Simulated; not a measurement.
**Lu3As2Pb3: from a guess to a relaxed structure**

Where does this trial cell of Lu3As2Pb3 go when cell and atoms are let free?

Computed with an electronic-structure code (DFT PBE, scalar-relativistic, plane waves, PAW, unless a step's input says otherwise).

### 1 The system as given

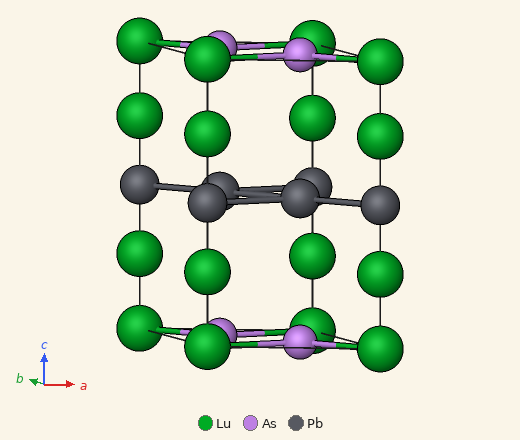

The starting structure, seen slightly off an axis (lutetium green, arsenic purple, lead dark grey). Atoms on the faces are drawn again on the opposite ones.

Coordinates:

```
CELL_PARAMETERS angstrom
5.26227 0.00000 0.00000
-2.63113 4.55726 0.00000
0.00000 0.00000 8.74127
ATOMIC_POSITIONS crystal
Lu 0.00000 0.00000 0.25995
Lu 0.00000 0.00000 0.74005
Lu 0.00000 0.00000 0.00000
As 0.33333 0.66667 0.00000
As 0.66667 0.33333 0.00000
Pb 0.33333 0.66667 0.50000
Pb 0.66667 0.33333 0.50000
Pb 0.00000 0.00000 0.50000
```

Recipe of the guess: random cell by space group and Wyckoff sites (P6/mmm, No. 191). The dimensions are guesses.

### 2 The guess as it stands, on a coarse mesh

Input file input.yaml:

```yaml
crystal:
  lattice:
    - [5.26226857, 0.0, 0.0]
    - [-2.63113429, 4.55725826, 0.0]
    - [0.0, 0.0, 8.74126917]
  atoms:
    - { symbol: Lu, position: [0.0, 0.0, 0.25995239] }
    - { symbol: Lu, position: [0.0, 0.0, 0.74004761] }
    - { symbol: Lu, position: [0.0, 0.0, 0.0] }
    - { symbol: As, position: [0.33333333, 0.66666667, 0.0] }
    - { symbol: As, position: [0.66666667, 0.33333333, 0.0] }
    - { symbol: Pb, position: [0.33333333, 0.66666667, 0.5] }
    - { symbol: Pb, position: [0.66666667, 0.33333333, 0.5] }
    - { symbol: Pb, position: [0.0, 0.0, 0.5] }
basis:
  ecutwfc: 420
kpoints:
  mp_grid: { grid: [6, 6, 2] }
hamiltonian:
  xc: pbe
scf:
  occupations: { method: gaussian, width: 0.1 }
  lower_state_search: "off"
output:
  forces: true
  stress: true
  eigenvalues: true
```

Command:

```console
dft run input.yaml --threads 1 --pin off --max-ram 2560MiB --backend cpu --events-out ev --progress --plain --runs-dir out
```

Log, cut to the lines that bear on the results:

```text
Warning: RAYON_NUM_THREADS=1 ignored (pool sized by the plan → 1); use --threads N
[...]
Pseudopotentials: kind: paw
Pseudopotential: Lu, paw, valence charge 25, recommended cutoff 420 eV (normal), Lu.paw
Pseudopotential: As, paw, valence charge 15, recommended cutoff 420 eV (normal), As.paw
Pseudopotential: Pb, paw, valence charge 14, recommended cutoff 420 eV (normal), Pb.paw
Functional definition: PBE
[...]
Crystal: 8 atoms, lattice volume = 209.629 Å³
Basis set: ecut = 420 eV, 4055 PW (Γ), exchange–correlation on 72×72×120 points (8 copies of the dense FFT grid, shifted against one another)
Bands: 89, of which v1, the nominal top of the filled ones, is band 74 counted from 1 (73 counted from 0)
Symmetry: 24 space group operations
Space group: P6/mmm (ITA 191), of the structure as read, at distance tolerance 5.9e-5 Å
k-points: 14 of 72
[...]
SCF iter   1: F=—  HF=-89611.387705 eV  |F-HF|=—  |Δ(HF+E_count)|=         —  Δρ=2.28e-2  dr2=9.62e0  ethr=1.77e-3  ⟨swp⟩=8.7  Hψ=7092  notcnv=0  defer=4
[...]
SCF iter  12: F=-89610.308745 eV  HF=-89610.308745 eV  |F-HF|=3.57e-8  |Δ(HF+E_count)|=   6.04e-8  Δρ=5.17e-6  dr2=3.04e-8  ethr=6.80e-11  ⟨swp⟩=17.1  Hψ=9545  notcnv=0
[...]
SCF converged after 12 iterations
Free energy (F): -89610.308745 eV
[...]
E sigma→0 (E₀):  -89610.291209 eV
Entropy (-TS):   -0.035073 eV (-4.384 meV/atom)
Fermi energy:    12.477397 eV
[...]
--- Forces (eV/Å), atoms counted from 1 ---
  atom   1  Lu     0.00000000     0.00000000   -15.91423537
  atom   2  Lu    -0.00000000     0.00000000    15.91423537
  atom   3  Lu     0.00000000     0.00000000     0.00000000
  atom   4  As     0.00000000     0.00000000     0.00000000
  atom   5  As    -0.00000000     0.00000000     0.00000000
  atom   6  Pb    -0.00000000     0.00000000     0.00000000
  atom   7  Pb     0.00000000    -0.00000000     0.00000000
  atom   8  Pb    -0.00000000     0.00000000     0.00000000
[...]
--- Stress (GPa, compression-positive) ---
        6.137359       0.000000       0.000000
       -0.000000       6.137359       0.000000
        0.000000       0.000000      79.801886
  P = ⅓ Tr σ = 30.6922 GPa (306.922 kbar)
--- Band table (eV; the first three rows and the last of 14) ---
[...]
```

It took 25 s on 1 thread of Arm Neoverse V1, shared host; peak memory 0.58 GiB.

From the probe: pressure 30.7 GPa, largest force 15.91 eV/Å, gap on this mesh none (metal). A guess like this is first relaxed loosely on the coarse mesh.

### 3 Rough relaxation on the coarse mesh

Changes to input.yaml since step 2:

```diff
@@ -27 +27,6 @@
   eigenvalues: true
+relax:
+  adjacent_minimum: "off"
+  f_tol: 0.04
+  max_steps: 70
+  cell: { stress_tol: 0.4 }
```

Command:

```console
dft run input.yaml --threads 1 --pin off --max-ram 2560MiB --backend cpu --events-out ev --progress --plain --runs-dir out
```

Log:

```text
Warning: RAYON_NUM_THREADS=1 ignored (pool sized by the plan → 1); use --threads N
Engine: dft, aarch64-unknown-linux-gnu
Pseudopotentials: kind: paw
Pseudopotential: Lu, paw, valence charge 25, recommended cutoff 420 eV (normal), Lu.paw
Pseudopotential: As, paw, valence charge 15, recommended cutoff 420 eV (normal), As.paw
Pseudopotential: Pb, paw, valence charge 14, recommended cutoff 420 eV (normal), Pb.paw
Functional definition: PBE
  parameter kappa = 0.804
  parameter beta = 0.06672455060314922
  exchange = pbe_x(kappa = kappa, mu = beta*pi^2/3)
  correlation = pbe_c(beta = beta)
Crystal: 8 atoms, lattice volume = 209.629 Å³
Basis set: ecut = 420 eV, 4055 PW (Γ), exchange–correlation on 72×72×120 points (8 copies of the dense FFT grid, shifted against one another)
Bands: 89, of which v1, the nominal top of the filled ones, is band 74 counted from 1 (73 counted from 0)
Symmetry: 24 space group operations
Space group: P6/mmm (ITA 191), of the structure as read, at distance tolerance 5.9e-5 Å
k-points: 14 of 72
Non-local potential: Lu, projectors of the file, l = 0: 3, l = 1: 2, l = 2: 2, l = 3: 3
Non-local potential: As, projectors of the file, l = 0: 2, l = 1: 2, l = 2: 3, l = 3: 1
Non-local potential: Pb, projectors of the file, l = 0: 2, l = 1: 2, l = 2: 2, l = 3: 2
PAW form: soft (Blöchl's): semilocal exchange-correlation on the pseudo side does not see the compensation charge
PAW one-centre angular grid: Lu, 590 points (default); XC on 64 Gauss nodes
PAW one-centre angular grid: As, 590 points (default); XC on 64 Gauss nodes
PAW one-centre angular grid: Pb, 590 points (default); XC on 64 Gauss nodes
Initial density: superposition of atomic densities (neutral atoms: chi_scale 0, normalization atom), corrected by the library's trained network
Initial wavefunctions: pseudopotential atomic-orbital guess
Functional: x = pbe(κ = 0.804, μ = 0.2195149727645171), c = pbe(β = 0.06672455060314922)
SCF iter   1: F=—  HF=-89611.387718 eV  |F-HF|=—  |Δ(HF+E_count)|=         —  Δρ=2.28e-2  dr2=9.62e0  ethr=1.77e-3  ⟨swp⟩=8.7  Hψ=7092  notcnv=0  defer=4
preconditioner: auto → LDOS  [metal: Δε(μ)=0.042 eV  Ē_g=13.430 eV  σ=0.100 eV  W_gap=0.24  n_scr=66 (ndim 8)  ℏωp=27.9 eV  f_vac=0.021  D(μ)=3.60/eV (n_scr^D=22)  β→1.0]
SCF iter   2: F=—  HF=-89611.261899 eV  |F-HF|=—  |Δ(HF+E_count)|=   1.26e-1  Δρ=2.64e-2  dr2=8.22e0  ethr=1.77e-3  ⟨swp⟩=5.1  Hψ=2708  notcnv=0  defer=100
SCF iter   3: F=—  HF=-89610.341784 eV  |F-HF|=—  |Δ(HF+E_count)|=   9.20e-1  Δρ=6.50e-3  dr2=2.96e-1  ethr=1.77e-3  ⟨swp⟩=4.1  Hψ=2184  notcnv=0  defer=99
SCF iter   4: F=—  HF=-89610.326716 eV  |F-HF|=—  |Δ(HF+E_count)|=   1.51e-2  Δρ=3.64e-3  dr2=3.04e-2  ethr=2.01e-4  ⟨swp⟩=3.0  Hψ=2644  notcnv=0  defer=101
SCF iter   5: F=—  HF=-89610.309423 eV  |F-HF|=—  |Δ(HF+E_count)|=   1.73e-2  Δρ=9.84e-4  dr2=5.10e-3  ethr=2.07e-5  ⟨swp⟩=3.0  Hψ=2578  notcnv=0  defer=101
SCF iter   6: F=—  HF=-89610.308550 eV  |F-HF|=—  |Δ(HF+E_count)|=   8.73e-4  Δρ=4.75e-4  dr2=5.26e-4  ethr=3.47e-6  ⟨swp⟩=2.0  Hψ=2363  notcnv=0  defer=101
SCF iter   7: F=—  HF=-89610.308641 eV  |F-HF|=—  |Δ(HF+E_count)|=   9.10e-5  Δρ=1.52e-4  dr2=9.21e-5  ethr=3.58e-7  ⟨swp⟩=2.4  Hψ=1921  notcnv=0  defer=101
SCF iter   8: F=—  HF=-89610.308748 eV  |F-HF|=—  |Δ(HF+E_count)|=   1.07e-4  Δρ=6.79e-5  dr2=2.21e-5  ethr=6.26e-8  ⟨swp⟩=2.6  Hψ=2161  notcnv=0  defer=101
SCF iter   9: F=—  HF=-89610.308748 eV  |F-HF|=—  |Δ(HF+E_count)|=   6.10e-7  Δρ=5.41e-5  dr2=6.96e-6  ethr=1.50e-8  ⟨swp⟩=3.0  Hψ=2778  notcnv=0  defer=101
SCF iter  10: F=—  HF=-89610.308745 eV  |F-HF|=—  |Δ(HF+E_count)|=   2.81e-6  Δρ=2.43e-5  dr2=2.06e-6  ethr=4.74e-9  ⟨swp⟩=3.1  Hψ=2480  notcnv=0  defer=101
SCF iter  11: F=—  HF=-89610.308745 eV  |F-HF|=—  |Δ(HF+E_count)|=   5.67e-7  Δρ=9.99e-6  dr2=1.60e-7  ethr=1.40e-9  ⟨swp⟩=3.0  Hψ=2477  notcnv=0  defer=101
SCF iter  12: F=-89610.308745 eV  HF=-89610.308745 eV  |F-HF|=3.53e-8  |Δ(HF+E_count)|=   7.34e-8  Δρ=5.08e-6  dr2=2.85e-8  ethr=6.80e-11  ⟨swp⟩=17.3  Hψ=9528  notcnv=0
SCF 1 converged in 12 iterations: F = -89610.308745 eV  dr2 = 2.85e-8
relax step   1: F+E_penalty+E_count = -89610.30874503 eV  Δ(F+E_penalty+E_count) = +0.000e0 eV  max|allowed force component| = 1.591e1 eV/Å  Δτ_max = 0.0000 Å  P = +30.692 GPa  Ω = 209.629 Å³  (12 SCF iters, dr2 threshold 1.00e-7 eV, accepted)
[... from here on, the SCF cycles and remarks between the steps are left out ...]
relax step   2: F+E_penalty+E_count = -89617.17234326 eV  Δ(F+E_penalty+E_count) = -6.864e0 eV  max|allowed force component| = 1.325e0 eV/Å  Δτ_max = 0.1861 Å  P = +17.163 GPa  Ω = 221.726 Å³  energy of the carried Pulay correction = -5.558e-3 eV  (11 SCF iters, dr2 threshold 8.00e-7 eV, accepted)
relax step   3: F+E_penalty+E_count = -89619.46614729 eV  Δ(F+E_penalty+E_count) = -2.294e0 eV  max|allowed force component| = 8.338e-1 eV/Å  Δτ_max = 0.0079 Å  P = +10.881 GPa  Ω = 234.926 Å³  energy of the carried Pulay correction = -1.128e-2 eV  (11 SCF iters, dr2 threshold 8.00e-7 eV, accepted)
relax step   4: F+E_penalty+E_count = -89620.91981537 eV  Δ(F+E_penalty+E_count) = -1.454e0 eV  max|allowed force component| = 1.243e-2 eV/Å  Δτ_max = 0.0007 Å  P = +6.489 GPa  Ω = 248.800 Å³  energy of the carried Pulay correction = -1.694e-2 eV  (10 SCF iters, dr2 threshold 8.00e-7 eV, accepted)
relax step   5: F+E_penalty+E_count = -89621.79958697 eV  Δ(F+E_penalty+E_count) = -8.798e-1 eV  max|allowed force component| = 3.969e-1 eV/Å  Δτ_max = 0.0149 Å  P = +3.992 GPa  Ω = 260.980 Å³  energy of the carried Pulay correction = -2.164e-2 eV  (11 SCF iters, dr2 threshold 8.00e-7 eV, accepted)
relax step   6: F+E_penalty+E_count = -89622.42161847 eV  Δ(F+E_penalty+E_count) = -6.220e-1 eV  max|allowed force component| = 6.185e-1 eV/Å  Δτ_max = 0.0308 Å  P = +2.375 GPa  Ω = 272.890 Å³  energy of the carried Pulay correction = -2.601e-2 eV  (11 SCF iters, dr2 threshold 8.00e-7 eV, accepted)
relax step   7: F+E_penalty+E_count = -89622.73518405 eV  Δ(F+E_penalty+E_count) = -3.136e-1 eV  max|allowed force component| = 4.025e-1 eV/Å  Δτ_max = 0.0508 Å  P = +0.292 GPa  Ω = 285.172 Å³  energy of the carried Pulay correction = -3.030e-2 eV  (10 SCF iters, dr2 threshold 8.00e-7 eV, accepted)
relax step   8: F+E_penalty+E_count = -89622.75846153 eV  Δ(F+E_penalty+E_count) = -2.328e-2 eV  max|allowed force component| = 1.365e-1 eV/Å  Δτ_max = 0.0282 Å  P = -0.214 GPa  Ω = 287.891 Å³  energy of the carried Pulay correction = -3.122e-2 eV  (10 SCF iters, dr2 threshold 8.00e-7 eV, accepted)
relax step   9: F+E_penalty+E_count = -89622.76107695 eV  Δ(F+E_penalty+E_count) = -2.615e-3 eV  max|allowed force component| = 4.265e-2 eV/Å  Δτ_max = 0.0051 Å  P = -0.045 GPa  Ω = 287.251 Å³  energy of the carried Pulay correction = -3.100e-2 eV  (5 SCF iters, dr2 threshold 8.00e-7 eV, accepted)
relax step  10: F+E_penalty+E_count = -89622.76137949 eV  Δ(F+E_penalty+E_count) = -3.025e-4 eV  max|allowed force component| = 5.583e-4 eV/Å  Δτ_max = 0.0023 Å  P = +0.015 GPa  Ω = 287.062 Å³  energy of the carried Pulay correction = -3.094e-2 eV  (6 SCF iters, dr2 threshold 1.14e-7 eV, accepted)
relax step  11: F+E_penalty+E_count = -89623.19725217 eV  Δ(F+E_penalty+E_count) = -4.359e-1 eV  max|allowed force component| = 2.501e-2 eV/Å  Δτ_max = 0.0000 Å  P = +1.983 GPa  Ω = 287.062 Å³  stress off target by 5.04e0 GPa  SCF on the basis re-selected at this cell (its energy is not comparable with the rows above)  (9 SCF iters)
relax step  12: F+E_penalty+E_count = -89623.44681550 eV  Δ(F+E_penalty+E_count) = -2.496e-1 eV  max|allowed force component| = 5.505e-2 eV/Å  Δτ_max = 0.0378 Å  P = +0.900 GPa  Ω = 298.952 Å³  energy of the carried Pulay correction = -1.960e-3 eV  (8 SCF iters, dr2 threshold 8.00e-7 eV, accepted)
relax step  13: F+E_penalty+E_count = -89623.51588029 eV  Δ(F+E_penalty+E_count) = -6.906e-2 eV  max|allowed force component| = 3.647e-2 eV/Å  Δτ_max = 0.0305 Å  P = +0.037 GPa  Ω = 310.435 Å³  energy of the carried Pulay correction = -4.047e-3 eV  (9 SCF iters, dr2 threshold 8.00e-7 eV, accepted)
relax step  14: F+E_penalty+E_count = -89623.52050855 eV  Δ(F+E_penalty+E_count) = -4.628e-3 eV  max|allowed force component| = 3.656e-2 eV/Å  Δτ_max = 0.0000 Å  P = +0.039 GPa  Ω = 310.435 Å³  stress off target by 8.24e-2 GPa  SCF on the basis re-selected at this cell (its energy is not comparable with the rows above)  (6 SCF iters)
basis re-selected at this cell: Δ(F+E_penalty+E_count) = -4.628e-3 eV, ΔP = +0.002 GPa vs the last step (what re-selecting the basis moved, of the pressure what is left beyond the Pulay correction that the steps carried, after the strain that the cell walked since its last selection, with what the two solves' SCF thresholds leave and, on support functions, any second-order correction that the steps lacked; it is no measure of the basis error at this ecutwfc). The dense FFT grid was sized anew with the basis: this SCF ran on 40×40×90 points, the steps before it on 40×40×80, so part of this shift can come from that change (see relax.cell in the input reference). This SCF's stress stands 8.24e-2 GPa from its target on what of the cell is left free (relax.cell.stress_tol is 4.00e-1 GPa) and its largest allowed force component is 3.66e-2 eV/Å (relax.f_tol is 4.00e-2 eV/Å): within both
SCF converged after 6 iterations
Free energy (F): -89623.520509 eV
Harris-Foulkes:  -89623.520509 eV  (|F-HF|=4.86e-9)
Internal energy: -89623.493507 eV  (E = F + TS)
E sigma→0 (E₀):  -89623.507008 eV
Entropy (-TS):   -0.027002 eV (-3.375 meV/atom)
Fermi energy:    7.635978 eV
--- Per-component energies (eV) ---
  E_band       = -1336.404159
  E_kinetic    = 2309.984966
  E_local      = -33840.498233  (includes V_loc(G=0)·N_el)
  E_nonlocal   = 1441.231613
  E_hartree    = 14776.198445
  E_xc         = -1464.594921
  E_vxc        = -1316.561464  (∫ρ·V_xc dr)
  E_paw        = -57010.755092  (= ΣΔE_a)
  E_vpaw       = 517.040407  (= ΣTr[D̂ρ^β])
  E_aug_tail   = 0.000262  (compensation charges beyond the density's cutoff)
  E_ewald      = -15835.060547
  E_smearing   = -0.027002  (= −TS)
  E_closure    = 0.000000  (closes the sum)
  Σ components = -89623.520509   (vs F -89623.520509, Δ=0.00e0)
--- Forces (eV/Å), atoms counted from 1 ---
  atom   1  Lu     0.00000000     0.00000000    -0.03655723
  atom   2  Lu     0.00000000    -0.00000000     0.03655723
  atom   3  Lu     0.00000000     0.00000000     0.00000000
  atom   4  As    -0.00000000     0.00000000    -0.00000000
  atom   5  As     0.00000000    -0.00000000     0.00000000
  atom   6  Pb    -0.00000000    -0.00000000     0.00000000
  atom   7  Pb     0.00000000     0.00000000    -0.00000000
  atom   8  Pb    -0.00000000     0.00000000     0.00000000
  max |Σ_I F_I| component: 2.31e-18 eV/Å
--- Stress (GPa, compression-positive) ---
        0.082407       0.000000       0.000000
        0.000000       0.082407       0.000000
        0.000000       0.000000      -0.046499
  P = ⅓ Tr σ = 0.0394 GPa (0.394 kbar)
--- Band table (eV; the first three rows and the last of 14) ---
  k-point 0: bands = ["-50.4443", "-50.4442", "-48.9741", "-27.8244", "-27.8154", "-27.8121", "-27.8121", "-27.8080", "-27.8080", "-27.7938", "-27.7938", "-27.7867", "-27.7867", "-21.1321", "-21.1321", "-21.1320", "-21.1320", "-20.9341", "-20.9205", "-19.7074", "-19.5881", "-19.5881", "-9.5102", "-9.3807", "-9.3807", "-9.2046", "-9.2046", "-9.1969", "-9.1969", "-9.1677", "-9.1677", "-9.1242", "-9.1242", "-9.0376", "-8.9870", "-8.9452", "-8.9452", "-3.8148", "-3.5720", "-0.8477", "0.8104", "0.8108", "0.8125", "0.8125", "0.8676", "0.8676", "0.8679", "0.8679", "0.8829", "0.9035", "0.9035", "0.9065", "0.9065", "0.9121", "1.5401", "1.8930", "2.2399", "2.2504", "2.2504", "2.2759", "2.2759", "2.3227", "2.3475", "3.5524", "4.4905", "4.4905", "5.2086", "5.5374", "5.8781", "5.8781", "6.2558", "6.2558", "7.4730", "7.5013", "7.5515", "7.5515", "8.3240", "8.3240", "8.3457", "8.8431", "8.8431", "8.8906", "9.2387", "9.2387", "10.0198", "10.0198", "10.3283", "10.3283", "10.3607"]
[... 3 lines left out ...]
--- Relaxed structure (12 steps of the walk, 12 accepted, 2 SCFs on fresh bases) ---
  F+E_penalty+E_count = -89623.52050855 eV   max|allowed force component| = 3.656e-2 eV/Å   (the final SCF, on the basis selected at the relaxed cell)
  cell:  # Å, volume = 310.4352 Å³
    - [5.407032979800489, 2.966165501219727e-9, 0.0]
    - [-2.7035164924690185, 4.682627918124411, 0.0]
    - [0.0, 0.0, 12.260897673983502]
  atoms:
    - { symbol: Lu, position: [5.78229792385331e-35, -6.493182874991341e-36, 0.2625738196714129] }
    - { symbol: Lu, position: [-6.320755148310529e-35, -5.183540872046024e-35, 0.7374261803285871] }
    - { symbol: Lu, position: [-1.275656951509625e-35, 1.5517606452306178e-35, 0.0] }
    - { symbol: As, position: [0.3333333333333332, 0.6666666666666665, 0.0] }
    - { symbol: As, position: [0.6666666666666665, 0.3333333333333332, 0.0] }
    - { symbol: Pb, position: [0.3333333333333332, 0.6666666666666665, 0.5] }
    - { symbol: Pb, position: [0.6666666666666665, 0.3333333333333332, 0.5] }
    - { symbol: Pb, position: [-2.1513476120795966e-35, 7.153506530469116e-36, 0.5] }
```

Run time: 6.9 min. Hardware: 1 thread of Arm Neoverse V1, shared host; peak memory 0.76 GiB.

Relaxation path:

```csv
step,E - E(step 1) (eV/cell),largest force component (eV/Å),pressure (GPa),volume (Å³)
1,0.0000,15.9143,30.69,209.63
2,-6.8636,1.3246,17.16,221.73
3,-9.1574,0.8338,10.88,234.93
4,-10.6111,0.0124,6.49,248.80
5,-11.4908,0.3969,3.99,260.98
6,-12.1129,0.6185,2.38,272.89
7,-12.4264,0.4025,0.29,285.17
8,-12.4497,0.1365,-0.21,287.89
9,-12.4523,0.0426,-0.05,287.25
10,-12.4526,0.0006,0.01,287.06
11,-12.8885,0.0250,1.98,287.06
12,-13.1381,0.0551,0.90,298.95
13,-13.2071,0.0365,0.04,310.44
14,-13.2118,0.0366,0.04,310.44
```

Step 1 is the start. Steps 11, 14 each repeat the geometry before them on a plane-wave basis chosen anew, so the energy can jump there without any move.

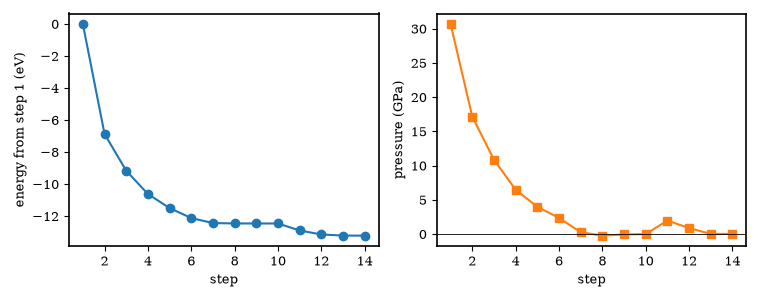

Energy and pressure along the relaxation.

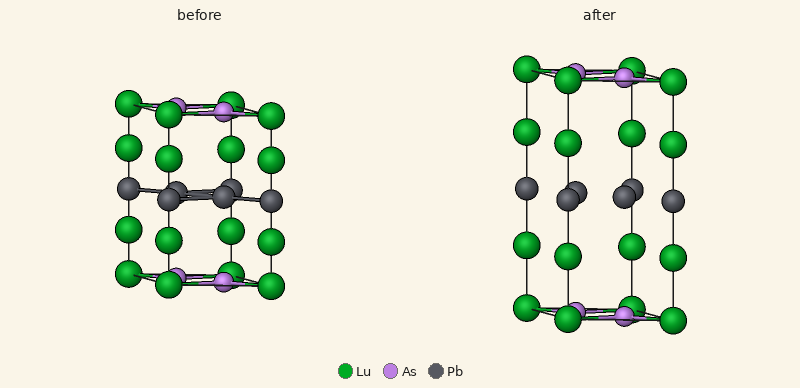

Before and after, at one scale.

|  | before | after | change |
| --- | --- | --- | --- |
| a (Å) | 5.262 | 5.407 | +2.8 % |
| b (Å) | 5.262 | 5.407 | +2.8 % |
| c (Å) | 8.741 | 12.261 | +40.3 % |
| volume (Å³/atom) | 26.20 | 38.80 | +48.1 % |
| shortest distance (Å) | 2.098 | 2.911 | +38.7 % |
| space group (0.01 Å) | P6/mmm | P6/mmm | same |

Forces and stress were held to the start's 24 operations: a distortion of lower symmetry was not tested.

[end of part 1 of 2]
